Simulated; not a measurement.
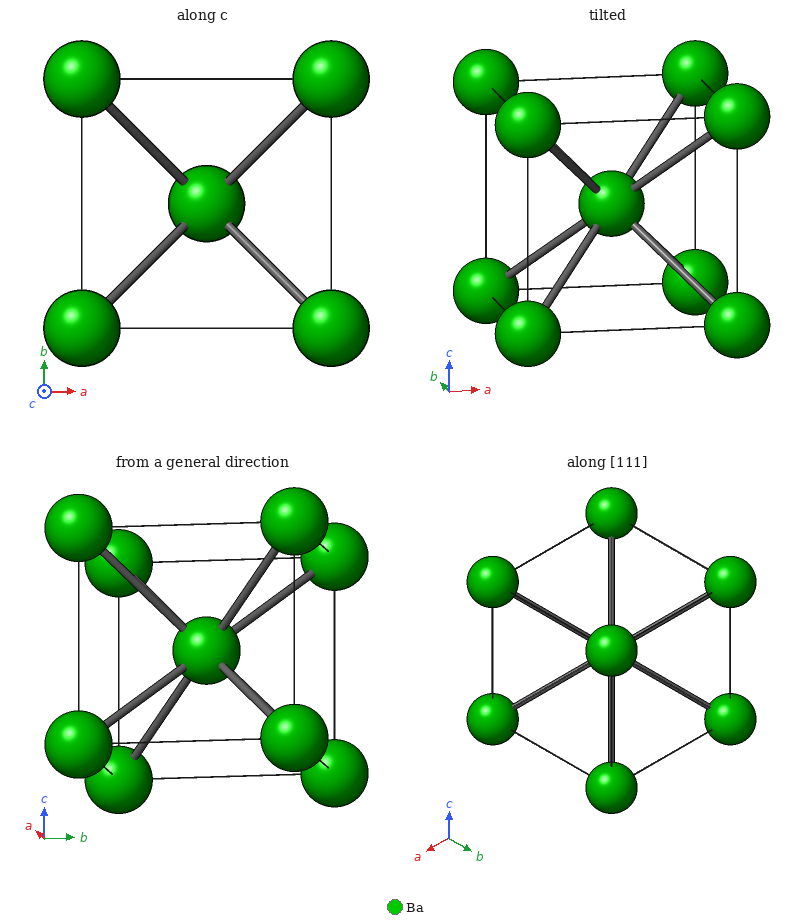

Ball-and-stick representation of a periodic structure, projected along the c axis, slightly off an axis, from a general direction and along [111]. The lines enclose the conventional unit cell; boundary atoms appear with their images.

Q: Give the number of atoms in the outlined cell.

A: 2 (barium), counting shared atoms by their share.

Q: Lattice type?

A: Body-centred cubic.

Q: Space group?

A: Im-3m (No. 229), with Ba on 2a.

Provenance: the standard structure of this element. The cell was then strained or its atoms displaced on purpose. It was run through an electronic-structure code as a DFT input.

Run time: the LDA single point behind this took 0.91 s of wall time on 4 threads (processor not recorded). The program was a development build.
